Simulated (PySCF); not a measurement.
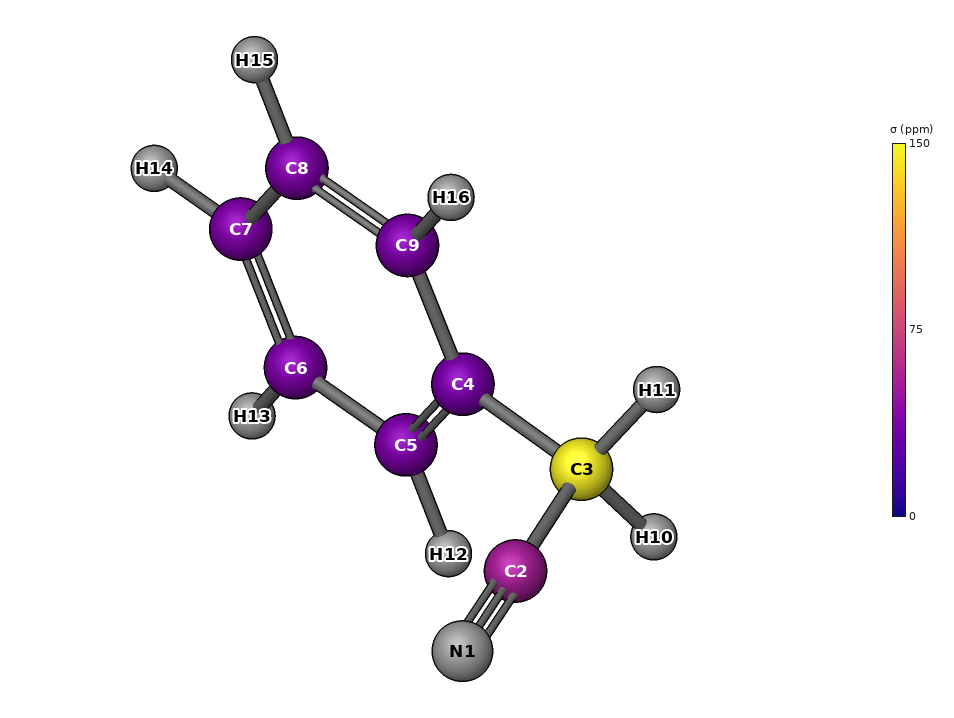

Atoms are coloured by their isotropic NMR shieldings (C only, the others grey). The geometry was computed by an optimisation with PBE0-D3(BJ)/def2-SVP. No frequency run is at hand to confirm it as a minimum. Level of theory: GIAO WP04/pcSseg-1 NMR shielding, non-relativistic, gas phase (PySCF 2.14.0).

**Which C atom is the most shielded (lowest chemical shift)?**

C3 (145.8 ppm).

**Which C atom is the least shielded (highest chemical shift)?**

C4 (35.5 ppm).

**How wide is the range of C shifts?**

110.3 ppm.

List the isotropic NMR shieldings of the C atoms.

| atom | σ (ppm) |
| --- | --- |
| C2 | 54.6 |
| C3 | 145.8 |
| C4 | 35.5 |
| C5 | 37.4 |
| C6 | 38.0 |
| C7 | 38.5 |
| C8 | 38.0 |
| C9 | 37.5 |

Cost: the WP04/pcSseg-1 NMR shielding run behind this (16 atoms in its input) took 20 s of wall time on one thread (processor not recorded).
